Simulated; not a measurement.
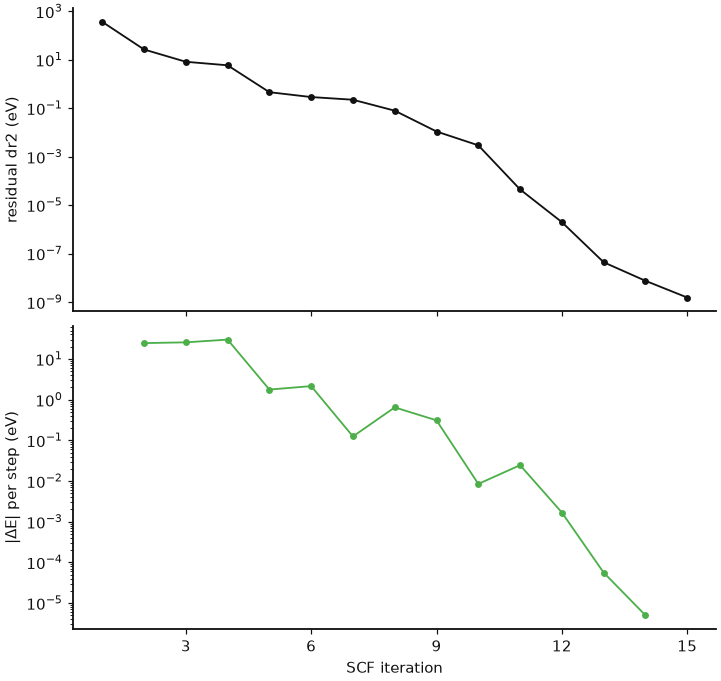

The plot shows the SCF iterations of a calculation: density residual dr2, step-to-step change of the Harris–Foulkes energy. Energy differences below 3 × 10⁻⁶ eV aren't drawn.

Zn (1 atom in the cell, total charge −4), run with an electronic-structure code.

```
crystal:
  lattice:
    - [0.0, 1.963644997, 1.963644997]
    - [1.963644997, 0.0, 1.963644997]
    - [1.963644997, 1.963644997, 0.0]
  atoms:
    - { symbol: Zn, position: [0.0, 0.0, 0.0] }
kpoints:
  mp_grid: { grid: [15, 15, 15] }
  band_path:
    path:
      - [0.0, 0.0, 0.0]
      - [0.5, 0.0, 0.5]
      - [0.625, 0.25, 0.625]
      - [0.375, 0.375, 0.75]
      - [0.0, 0.0, 0.0]
      - [0.5, 0.5, 0.5]
      - [0.5, 0.25, 0.75]
      - [0.5, 0.0, 0.5]
    npoints: 8
scf:
  occupations: { method: fermi_dirac, width: 0.05 }
  max_iter: 80
hamiltonian:
  xc: pbe
  pseudopotentials: { kind: all_electron, datasets: crystal }
output:
  forces: true
  stress: true
  eigenvalues: true
  efg: { contact_densities: true }
total_charge: -4
```

Launched with:
```bash
dft run input.yaml --threads 1 --pin off --max-ram 2048MiB --backend cpu --events-out ev --progress --plain --runs-dir out
```

Q: How did this run end?

A: Converged, in 15 iterations. The residual falls at every step.

Q: Read the residual at the first and at the last step drawn.

A: It starts near 400 and ends near 2 × 10⁻⁹ eV.

Q: Is anything amiss with this input?

A: The input holds a fault (a charge that the system can't hold). The SCF closed all the same, which doesn't make the results meaningful for the real system.

Timing: the run behind this needed 13 s (wall time) on one thread of Arm Neoverse V2, with a peak memory of 0.34 GiB. The host was shared, and the program was a development build.
